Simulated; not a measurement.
Molecular dynamics of GaH6O3F (part 1 of 2)

- system: GaH6O3F
- method: RKS PBE0-D4/def2-SVP

It belongs to a series of runs on one base structure; here: dynamics from the highest image of the converged band. Figures and captions count atoms from 1; the log counts them from 0 in places.

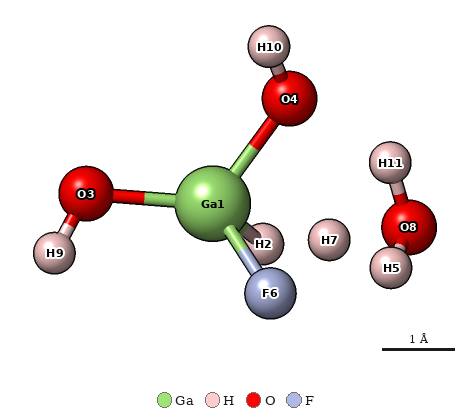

The starting structure (ball-and-stick view, seen at a tilt; atoms are numbered from 1 in the order of the input). Sticks mark near contacts.

Input:
```yaml
crystal:
  periodic: [false, false, false]
  atoms:
    - { symbol: Ga, position_ang: [-0.25751, -0.489993, -0.580034] }
    - { symbol: H, position_ang: [0.529088, 1.035383, -0.988173] }
    - { symbol: O, position_ang: [-0.986853, -1.360142, -1.946555] }
    - { symbol: O, position_ang: [-1.280912, 0.213226, 0.759132] }
    - { symbol: H, position_ang: [1.425306, 0.39787, 1.278553] }
    - { symbol: F, position_ang: [1.185172, -1.181967, 0.255595] }
    - { symbol: H, position_ang: [0.782464, 1.233588, -0.055597] }
    - { symbol: O, position_ang: [0.988301, 1.275928, 1.232841] }
    - { symbol: H, position_ang: [-0.355682, -1.897862, -2.435836] }
    - { symbol: H, position_ang: [-2.070984, -0.26259, 1.028847] }
    - { symbol: H, position_ang: [0.041712, 1.03656, 1.451128] }
basis:
  gaussian: { orbitals: def2-SVP }
hamiltonian:
  xc: pbe0
  dispersion: d4
md:
  timestep: 0.5
  n_steps: 95
  ensemble: nve
  temperature: 300.0
  initial_velocities: maxwell_boltzmann
  seed: 6395
```

Run as:
```bash
dft run input.yaml --threads 2 --pin off --max-ram 3072MiB --backend cpu --events-out ev --progress --plain --runs-dir out
```

Output:
```
Engine: dft, aarch64-unknown-linux-gnu
Functional definition: PBE0
  parameter a = 0.25
  parameter kappa = 0.804
  parameter beta = 0.06672455060314922
  exchange = (1 - a)*pbe_x(kappa = kappa, mu = beta*pi^2/3) + a*exact_x
  correlation = pbe_c(beta = beta)
1223 factors; integrals over basis functions are off by at most 4.4e-4 eV
mean field evaluation 1: about -61294.9115 eV, gradient 8.2e1 eV
mean field evaluation 2: about -61275.7185 eV, gradient 1.3e2 eV
mean field evaluation 4: about -61305.8833 eV, gradient 6.5e0 eV
mean field evaluation 8: about -61305.9537 eV, gradient 6.6e-2 eV
mean field -61305.95366501 eV, -2252.9522425214 hartree, gradient 7.1e-5 eV, S^2 0.000000; 0 other end points of the search recorded, 0 dependent functions left out
the calculation of the forces begins
reference -61305.95369494 eV, -2252.9522436212 hartree; 35, 35 occupied and 83, 83 virtual orbitals, 1223 factors
md step     0: t =     0.00 fs  T =   300.0 K  F+E_penalty+E_count = -61306.12055888 eV  E_kin = 0.349002 eV  conserved = -61305.77155689 eV  (25 SCF iters)
these checks for a lower state are left out or cut short: starts, cluster_reference, orbital_swaps, neighbouring_geometries, increment
1223 factors; integrals over basis functions are off by at most 5.0e-4 eV
mean field evaluation 16: about -61305.9371 eV, gradient 1.5e0 eV
mean field -61305.94406753 eV, -2252.9518898203 hartree, gradient 5.7e-5 eV, S^2 0.000000; 0 other end points of the search recorded, 0 dependent functions left out
the calculation of the forces begins
reference -61305.94409745 eV, -2252.9518909199 hartree; 35, 35 occupied and 83, 83 virtual orbitals, 1223 factors
md step     1: t =     0.50 fs  T =   291.5 K  F+E_penalty+E_count = -61306.11053014 eV  E_kin = 0.339146 eV  conserved = -61305.77138371 eV  (26 SCF iters, 3 dispersion substeps)
[... from here on the SCF iterations and repeated set-up lines of each step are left out, up to the last step ...]
md step     2: t =     1.00 fs  T =   268.7 K  F+E_penalty+E_count = -61306.08337275 eV  E_kin = 0.312621 eV  conserved = -61305.77075144 eV  (26 SCF iters, 3 dispersion substeps)
md step     3: t =     1.50 fs  T =   239.9 K  F+E_penalty+E_count = -61306.04907394 eV  E_kin = 0.279128 eV  conserved = -61305.76994626 eV  (26 SCF iters, 3 dispersion substeps)
md step     4: t =     2.00 fs  T =   215.4 K  F+E_penalty+E_count = -61306.02005042 eV  E_kin = 0.250630 eV  conserved = -61305.76942070 eV  (26 SCF iters, 3 dispersion substeps)
md step     5: t =     2.50 fs  T =   201.9 K  F+E_penalty+E_count = -61306.00436789 eV  E_kin = 0.234904 eV  conserved = -61305.76946345 eV  (26 SCF iters, 3 dispersion substeps)
md step     6: t =     3.00 fs  T =   199.0 K  F+E_penalty+E_count = -61306.00147556 eV  E_kin = 0.231515 eV  conserved = -61305.76996086 eV  (26 SCF iters, 3 dispersion substeps)
md step     7: t =     3.50 fs  T =   200.5 K  F+E_penalty+E_count = -61306.00380244 eV  E_kin = 0.233279 eV  conserved = -61305.77052389 eV  (26 SCF iters, 3 dispersion substeps)
md step     8: t =     4.00 fs  T =   199.1 K  F+E_penalty+E_count = -61306.00248687 eV  E_kin = 0.231673 eV  conserved = -61305.77081409 eV  (25 SCF iters, 3 dispersion substeps)
md step     9: t =     4.50 fs  T =   190.7 K  F+E_penalty+E_count = -61305.99257793 eV  E_kin = 0.221845 eV  conserved = -61305.77073340 eV  (25 SCF iters, 3 dispersion substeps)
md step    10: t =     5.00 fs  T =   175.7 K  F+E_penalty+E_count = -61305.97478012 eV  E_kin = 0.204392 eV  conserved = -61305.77038783 eV  (25 SCF iters, 3 dispersion substeps)
md step    11: t =     5.50 fs  T =   158.2 K  F+E_penalty+E_count = -61305.95405060 eV  E_kin = 0.184093 eV  conserved = -61305.76995801 eV  (26 SCF iters, 3 dispersion substeps)
md step    12: t =     6.00 fs  T =   143.8 K  F+E_penalty+E_count = -61305.93687219 eV  E_kin = 0.167268 eV  conserved = -61305.76960426 eV  (26 SCF iters, 3 dispersion substeps)
md step    13: t =     6.50 fs  T =   136.9 K  F+E_penalty+E_count = -61305.92871184 eV  E_kin = 0.159285 eV  conserved = -61305.76942667 eV  (26 SCF iters, 3 dispersion substeps)
md step    14: t =     7.00 fs  T =   140.0 K  F+E_penalty+E_count = -61305.93236356 eV  E_kin = 0.162901 eV  conserved = -61305.76946267 eV  (26 SCF iters, 3 dispersion substeps)
md step    15: t =     7.50 fs  T =   152.7 K  F+E_penalty+E_count = -61305.94729539 eV  E_kin = 0.177601 eV  conserved = -61305.76969473 eV  (26 SCF iters, 3 dispersion substeps)
md step    16: t =     8.00 fs  T =   171.8 K  F+E_penalty+E_count = -61305.96989288 eV  E_kin = 0.199828 eV  conserved = -61305.77006474 eV  (25 SCF iters, 3 dispersion substeps)
md step    17: t =     8.50 fs  T =   192.5 K  F+E_penalty+E_count = -61305.99440806 eV  E_kin = 0.223926 eV  conserved = -61305.77048237 eV  (26 SCF iters, 3 dispersion substeps)
md step    18: t =     9.00 fs  T =   209.4 K  F+E_penalty+E_count = -61306.01441571 eV  E_kin = 0.243574 eV  conserved = -61305.77084201 eV  (26 SCF iters, 3 dispersion substeps)
md step    19: t =     9.50 fs  T =   217.9 K  F+E_penalty+E_count = -61306.02450758 eV  E_kin = 0.253466 eV  conserved = -61305.77104124 eV  (26 SCF iters, 3 dispersion substeps)
md step    20: t =    10.00 fs  T =   215.7 K  F+E_penalty+E_count = -61306.02189514 eV  E_kin = 0.250888 eV  conserved = -61305.77100726 eV  (25 SCF iters, 3 dispersion substeps)
md step    21: t =    10.50 fs  T =   203.5 K  F+E_penalty+E_count = -61306.00748347 eV  E_kin = 0.236751 eV  conserved = -61305.77073213 eV  (26 SCF iters, 3 dispersion substeps)
md step    22: t =    11.00 fs  T =   185.3 K  F+E_penalty+E_count = -61305.98587873 eV  E_kin = 0.215573 eV  conserved = -61305.77030587 eV  (26 SCF iters, 3 dispersion substeps)
md step    23: t =    11.50 fs  T =   166.8 K  F+E_penalty+E_count = -61305.96390168 eV  E_kin = 0.193997 eV  conserved = -61305.76990518 eV  (26 SCF iters, 3 dispersion substeps)
md step    24: t =    12.00 fs  T =   153.2 K  F+E_penalty+E_count = -61305.94787321 eV  E_kin = 0.178172 eV  conserved = -61305.76970120 eV  (26 SCF iters, 3 dispersion substeps)
md step    25: t =    12.50 fs  T =   147.2 K  F+E_penalty+E_count = -61305.94103825 eV  E_kin = 0.171293 eV  conserved = -61305.76974525 eV  (26 SCF iters, 3 dispersion substeps)
md step    26: t =    13.00 fs  T =   148.6 K  F+E_penalty+E_count = -61305.94277662 eV  E_kin = 0.172833 eV  conserved = -61305.76994347 eV  (25 SCF iters, 3 dispersion substeps)
md step    27: t =    13.50 fs  T =   154.6 K  F+E_penalty+E_count = -61305.94996794 eV  E_kin = 0.179822 eV  conserved = -61305.77014621 eV  (26 SCF iters, 3 dispersion substeps)
md step    28: t =    14.00 fs  T =   162.4 K  F+E_penalty+E_count = -61305.95922720 eV  E_kin = 0.188969 eV  conserved = -61305.77025790 eV  (26 SCF iters, 3 dispersion substeps)
md step    29: t =    14.50 fs  T =   170.3 K  F+E_penalty+E_count = -61305.96843524 eV  E_kin = 0.198168 eV  conserved = -61305.77026769 eV  (26 SCF iters, 3 dispersion substeps)
md step    30: t =    15.00 fs  T =   177.8 K  F+E_penalty+E_count = -61305.97703212 eV  E_kin = 0.206817 eV  conserved = -61305.77021509 eV  (26 SCF iters, 3 dispersion substeps)
md step    31: t =    15.50 fs  T =   185.1 K  F+E_penalty+E_count = -61305.98551533 eV  E_kin = 0.215372 eV  conserved = -61305.77014332 eV  (25 SCF iters, 3 dispersion substeps)
md step    32: t =    16.00 fs  T =   193.2 K  F+E_penalty+E_count = -61305.99480992 eV  E_kin = 0.224734 eV  conserved = -61305.77007611 eV  (25 SCF iters, 3 dispersion substeps)
md step    33: t =    16.50 fs  T =   202.8 K  F+E_penalty+E_count = -61306.00589240 eV  E_kin = 0.235876 eV  conserved = -61305.77001631 eV  (26 SCF iters, 3 dispersion substeps)
md step    34: t =    17.00 fs  T =   214.7 K  F+E_penalty+E_count = -61306.01970835 eV  E_kin = 0.249749 eV  conserved = -61305.76995961 eV  (26 SCF iters, 3 dispersion substeps)
md step    35: t =    17.50 fs  T =   229.7 K  F+E_penalty+E_count = -61306.03718587 eV  E_kin = 0.267272 eV  conserved = -61305.76991408 eV  (26 SCF iters, 3 dispersion substeps)
md step    36: t =    18.00 fs  T =   248.5 K  F+E_penalty+E_count = -61306.05905928 eV  E_kin = 0.289147 eV  conserved = -61305.76991240 eV  (26 SCF iters, 3 dispersion substeps)
md step    37: t =    18.50 fs  T =   271.1 K  F+E_penalty+E_count = -61306.08533250 eV  E_kin = 0.315328 eV  conserved = -61305.77000414 eV  (24 SCF iters, 3 dispersion substeps)
md step    38: t =    19.00 fs  T =   296.0 K  F+E_penalty+E_count = -61306.11453011 eV  E_kin = 0.344309 eV  conserved = -61305.77022133 eV  (25 SCF iters, 3 dispersion substeps)
md step    39: t =    19.50 fs  T =   320.4 K  F+E_penalty+E_count = -61306.14324935 eV  E_kin = 0.372711 eV  conserved = -61305.77053862 eV  (25 SCF iters, 3 dispersion substeps)
md step    40: t =    20.00 fs  T =   340.2 K  F+E_penalty+E_count = -61306.16658699 eV  E_kin = 0.395723 eV  conserved = -61305.77086407 eV  (26 SCF iters, 3 dispersion substeps)
md step    41: t =    20.50 fs  T =   351.2 K  F+E_penalty+E_count = -61306.17959336 eV  E_kin = 0.408526 eV  conserved = -61305.77106689 eV  (25 SCF iters, 3 dispersion substeps)
md step    42: t =    21.00 fs  T =   350.9 K  F+E_penalty+E_count = -61306.17928488 eV  E_kin = 0.408247 eV  conserved = -61305.77103823 eV  (25 SCF iters, 3 dispersion substeps)
md step    43: t =    21.50 fs  T =   340.0 K  F+E_penalty+E_count = -61306.16629441 eV  E_kin = 0.395545 eV  conserved = -61305.77074933 eV  (25 SCF iters, 3 dispersion substeps)
md step    44: t =    22.00 fs  T =   322.3 K  F+E_penalty+E_count = -61306.14526065 eV  E_kin = 0.374977 eV  conserved = -61305.77028368 eV  (24 SCF iters, 3 dispersion substeps)
md step    45: t =    22.50 fs  T =   304.0 K  F+E_penalty+E_count = -61306.12351539 eV  E_kin = 0.353704 eV  conserved = -61305.76981136 eV  (25 SCF iters, 3 dispersion substeps)
md step    46: t =    23.00 fs  T =   291.4 K  F+E_penalty+E_count = -61306.10846872 eV  E_kin = 0.338959 eV  conserved = -61305.76950983 eV  (25 SCF iters, 3 dispersion substeps)
md step    47: t =    23.50 fs  T =   288.3 K  F+E_penalty+E_count = -61306.10489703 eV  E_kin = 0.335426 eV  conserved = -61305.76947058 eV  (26 SCF iters, 3 dispersion substeps)
md step    48: t =    24.00 fs  T =   295.6 K  F+E_penalty+E_count = -61306.11350081 eV  E_kin = 0.343837 eV  conserved = -61305.76966356 eV  (25 SCF iters, 3 dispersion substeps)
md step    49: t =    24.50 fs  T =   310.6 K  F+E_penalty+E_count = -61306.13129901 eV  E_kin = 0.361324 eV  conserved = -61305.76997465 eV  (25 SCF iters, 3 dispersion substeps)
md step    50: t =    25.00 fs  T =   329.3 K  F+E_penalty+E_count = -61306.15334646 eV  E_kin = 0.383073 eV  conserved = -61305.77027316 eV  (25 SCF iters, 3 dispersion substeps)
md step    51: t =    25.50 fs  T =   347.5 K  F+E_penalty+E_count = -61306.17476822 eV  E_kin = 0.404304 eV  conserved = -61305.77046378 eV  (25 SCF iters, 3 dispersion substeps)
md step    52: t =    26.00 fs  T =   362.6 K  F+E_penalty+E_count = -61306.19230392 eV  E_kin = 0.421796 eV  conserved = -61305.77050797 eV  (24 SCF iters, 3 dispersion substeps)
md step    53: t =    26.50 fs  T =   373.5 K  F+E_penalty+E_count = -61306.20497091 eV  E_kin = 0.434543 eV  conserved = -61305.77042790 eV  (25 SCF iters, 3 dispersion substeps)
md step    54: t =    27.00 fs  T =   381.2 K  F+E_penalty+E_count = -61306.21376602 eV  E_kin = 0.443475 eV  conserved = -61305.77029122 eV  (25 SCF iters, 3 dispersion substeps)
md step    55: t =    27.50 fs  T =   387.2 K  F+E_penalty+E_count = -61306.22064273 eV  E_kin = 0.450467 eV  conserved = -61305.77017541 eV  (25 SCF iters, 3 dispersion substeps)
md step    56: t =    28.00 fs  T =   393.0 K  F+E_penalty+E_count = -61306.22731749 eV  E_kin = 0.457190 eV  conserved = -61305.77012781 eV  (25 SCF iters, 3 dispersion substeps)
md step    57: t =    28.50 fs  T =   399.2 K  F+E_penalty+E_count = -61306.23452594 eV  E_kin = 0.464379 eV  conserved = -61305.77014650 eV  (25 SCF iters, 3 dispersion substeps)
md step    58: t =    29.00 fs  T =   405.6 K  F+E_penalty+E_count = -61306.24201344 eV  E_kin = 0.471819 eV  conserved = -61305.77019413 eV  (25 SCF iters, 3 dispersion substeps)
md step    59: t =    29.50 fs  T =   411.6 K  F+E_penalty+E_count = -61306.24904927 eV  E_kin = 0.478813 eV  conserved = -61305.77023581 eV  (24 SCF iters, 3 dispersion substeps)
md step    60: t =    30.00 fs  T =   416.7 K  F+E_penalty+E_count = -61306.25497652 eV  E_kin = 0.484724 eV  conserved = -61305.77025283 eV  (24 SCF iters, 3 dispersion substeps)
md step    61: t =    30.50 fs  T =   420.6 K  F+E_penalty+E_count = -61306.25950277 eV  E_kin = 0.489256 eV  conserved = -61305.77024651 eV  (27 SCF iters, 3 dispersion substeps)
md step    62: t =    31.00 fs  T =   423.3 K  F+E_penalty+E_count = -61306.26270381 eV  E_kin = 0.492480 eV  conserved = -61305.77022411 eV  (25 SCF iters, 3 dispersion substeps)
md step    63: t =    31.50 fs  T =   425.3 K  F+E_penalty+E_count = -61306.26491694 eV  E_kin = 0.494726 eV  conserved = -61305.77019070 eV  (26 SCF iters, 3 dispersion substeps)
md step    64: t =    32.00 fs  T =   426.8 K  F+E_penalty+E_count = -61306.26665246 eV  E_kin = 0.496501 eV  conserved = -61305.77015184 eV  (26 SCF iters, 3 dispersion substeps)
md step    65: t =    32.50 fs  T =   428.4 K  F+E_penalty+E_count = -61306.26850156 eV  E_kin = 0.498381 eV  conserved = -61305.77012042 eV  (25 SCF iters, 3 dispersion substeps)
md step    66: t =    33.00 fs  T =   430.5 K  F+E_penalty+E_count = -61306.27093995 eV  E_kin = 0.500821 eV  conserved = -61305.77011851 eV  (26 SCF iters, 3 dispersion substeps)
md step    67: t =    33.50 fs  T =   433.1 K  F+E_penalty+E_count = -61306.27402149 eV  E_kin = 0.503860 eV  conserved = -61305.77016132 eV  (25 SCF iters, 3 dispersion substeps)
md step    68: t =    34.00 fs  T =   435.8 K  F+E_penalty+E_count = -61306.27719441 eV  E_kin = 0.506960 eV  conserved = -61305.77023395 eV  (26 SCF iters, 3 dispersion substeps)
md step    69: t =    34.50 fs  T =   437.8 K  F+E_penalty+E_count = -61306.27955859 eV  E_kin = 0.509272 eV  conserved = -61305.77028673 eV  (26 SCF iters, 3 dispersion substeps)
md step    70: t =    35.00 fs  T =   438.7 K  F+E_penalty+E_count = -61306.28059357 eV  E_kin = 0.510326 eV  conserved = -61305.77026719 eV  (26 SCF iters, 3 dispersion substeps)
md step    71: t =    35.50 fs  T =   439.0 K  F+E_penalty+E_count = -61306.28088870 eV  E_kin = 0.510723 eV  conserved = -61305.77016524 eV  (26 SCF iters, 3 dispersion substeps)
md step    72: t =    36.00 fs  T =   440.3 K  F+E_penalty+E_count = -61306.28223541 eV  E_kin = 0.512206 eV  conserved = -61305.77002930 eV  (25 SCF iters, 3 dispersion substeps)
md step    73: t =    36.50 fs  T =   444.3 K  F+E_penalty+E_count = -61306.28686186 eV  E_kin = 0.516923 eV  conserved = -61305.76993852 eV  (25 SCF iters, 3 dispersion substeps)
md step    74: t =    37.00 fs  T =   452.4 K  F+E_penalty+E_count = -61306.29623974 eV  E_kin = 0.526289 eV  conserved = -61305.76995074 eV  (25 SCF iters, 3 dispersion substeps)
md step    75: t =    37.50 fs  T =   464.3 K  F+E_penalty+E_count = -61306.31021028 eV  E_kin = 0.540139 eV  conserved = -61305.77007097 eV  (25 SCF iters, 3 dispersion substeps)
md step    76: t =    38.00 fs  T =   478.5 K  F+E_penalty+E_count = -61306.32690357 eV  E_kin = 0.556648 eV  conserved = -61305.77025594 eV  (24 SCF iters, 3 dispersion substeps)
md step    77: t =    38.50 fs  T =   492.5 K  F+E_penalty+E_count = -61306.34338079 eV  E_kin = 0.572935 eV  conserved = -61305.77044612 eV  (24 SCF iters, 3 dispersion substeps)
md step    78: t =    39.00 fs  T =   503.7 K  F+E_penalty+E_count = -61306.35653683 eV  E_kin = 0.585939 eV  conserved = -61305.77059743 eV  (25 SCF iters, 3 dispersion substeps)
md step    79: t =    39.50 fs  T =   509.9 K  F+E_penalty+E_count = -61306.36381695 eV  E_kin = 0.593132 eV  conserved = -61305.77068472 eV  (25 SCF iters, 3 dispersion substeps)
md step    80: t =    40.00 fs  T =   509.7 K  F+E_penalty+E_count = -61306.36363856 eV  E_kin = 0.592942 eV  conserved = -61305.77069617 eV  (25 SCF iters, 3 dispersion substeps)
md step    81: t =    40.50 fs  T =   502.9 K  F+E_penalty+E_count = -61306.35564168 eV  E_kin = 0.585022 eV  conserved = -61305.77062013 eV  (25 SCF iters, 3 dispersion substeps)
md step    82: t =    41.00 fs  T =   490.3 K  F+E_penalty+E_count = -61306.34089483 eV  E_kin = 0.570439 eV  conserved = -61305.77045534 eV  (24 SCF iters, 3 dispersion substeps)
```

Cost: the PBE0-D4/def2-SVP dynamics run behind this (11 atoms in its input) needed 5.8 min of wall time on 2 threads of Arm Neoverse V1, with a peak memory of 0.28 GiB. The host was shared, and the program was a development build.
